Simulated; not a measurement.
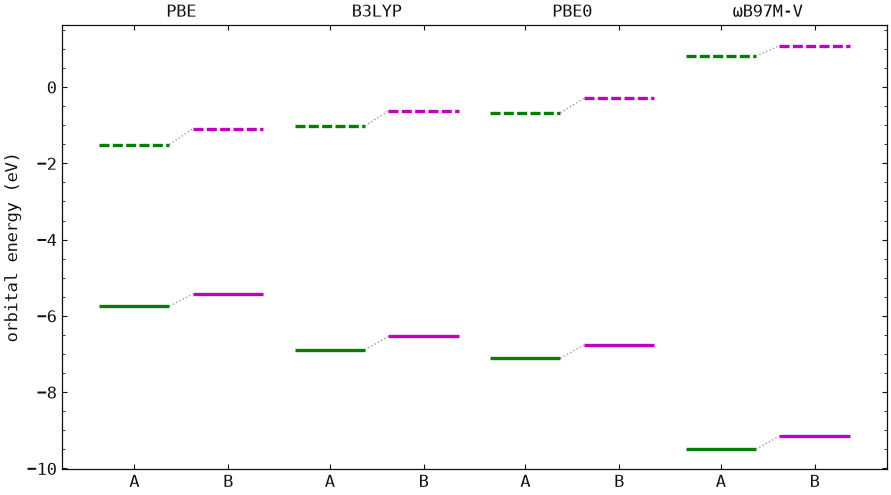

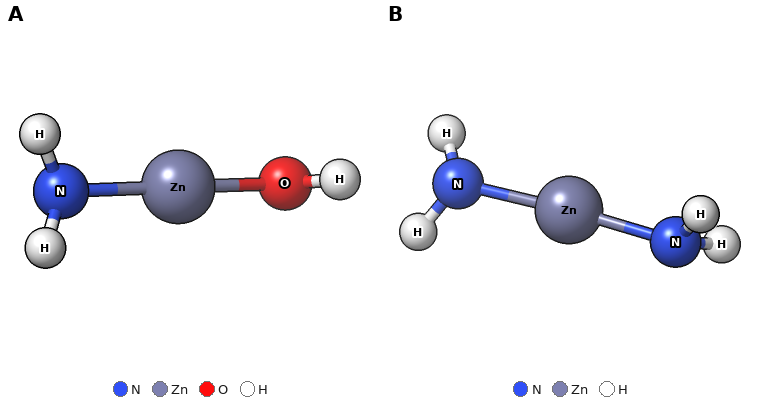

One change: A, ZnNH₃O (SMILES [NH2][Zn][OH]), becomes B, ZnN₂H₄ (SMILES [NH2][Zn][NH2]). OH on Zn is replaced by NH₂. HOMO (solid) and LUMO (dashed) computed in def2-TZVPP at PBE0-D4/def2-TZVP geometries, both minima by their frequencies, gas phase. Empty levels above zero depend strongly on the basis.

### What does the change do to HOMO and LUMO?

PBE: the HOMO rises by 0.32 eV, the LUMO rises by 0.42 eV, and the separation goes from 4.24 to 4.34 eV. B3LYP: the HOMO rises by 0.35 eV, the LUMO rises by 0.40 eV, and the separation goes from 5.87 to 5.92 eV. PBE0: the HOMO rises by 0.35 eV, the LUMO rises by 0.38 eV, and the separation goes from 6.43 to 6.47 eV. ωB97M-V: the HOMO rises by 0.34 eV, the LUMO rises by 0.27 eV, and the separation goes from 10.30 to 10.24 eV.

### Do the functionals agree on the effect?

They agree on the direction for both levels; the HOMO shift lies between 0.32 and 0.35 eV and the LUMO shift between 0.27 and 0.42 eV, while the separations themselves differ by up to 6.1 eV between functionals.
